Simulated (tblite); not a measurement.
# C3H10O2SSi2: the cost of one run

The runs use tblite 0.8.0 and PySCF 2.14.0, with density-fitted response routines of our own; the level of theory stands in each step. All values are computed, except where a source is named. Atoms count from 0, in the outputs and in this text.

### 1 Starting geometry

18 atoms, charge 0, multiplicity 1; geometry from: force field or distance geometry start.

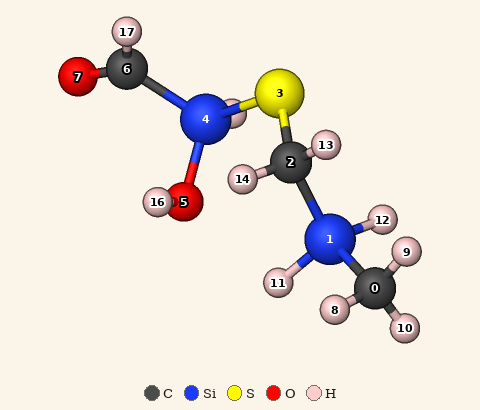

As it starts; carbon dark grey, silicon blue, sulfur yellow, oxygen red, hydrogen pink, atoms numbered.

### 2 Relaxing the molecule with GFN2-xTB

What the job is given:

```
{"job": {"kind": "relax", "xc": "GFN2-xTB", "basis": "xTB"}, "charge": 0, "multiplicity": 1}
C      3.419100     0.121000    -0.178900
Si     1.627800    -0.516300    -0.168500
C      0.572100     0.641000    -1.153900
S     -0.898800    -0.106700    -1.868100
Si    -2.279200    -0.699900    -0.324800
O     -1.505000    -0.394800     1.163400
C     -3.805200     0.365300    -0.349900
O     -4.702600     0.214100     0.466100
H      3.426200     1.033300     0.439600
H      3.674000     0.343400    -1.229000
H      4.048700    -0.662300     0.255700
H      1.136700    -0.626700     1.223100
H      1.643000    -1.850600    -0.811600
H      1.210600     1.010800    -1.991200
H      0.352600     1.516700    -0.484600
H     -2.634500    -2.126700    -0.376100
H     -1.445000     0.610700     1.242100
H     -3.849100     1.133800    -1.129900
```

On the command line:

```console
$ OMP_NUM_THREADS=1 python probes_run.py task.json out
```

The driver reads the jobs from task.json and runs them one after another.

**Question.** How long does this first job take on 1 thread of Arm Neoverse V1, shared host, and how much memory does it need?

About 1.7 s, with a peak of 0.18 GiB.
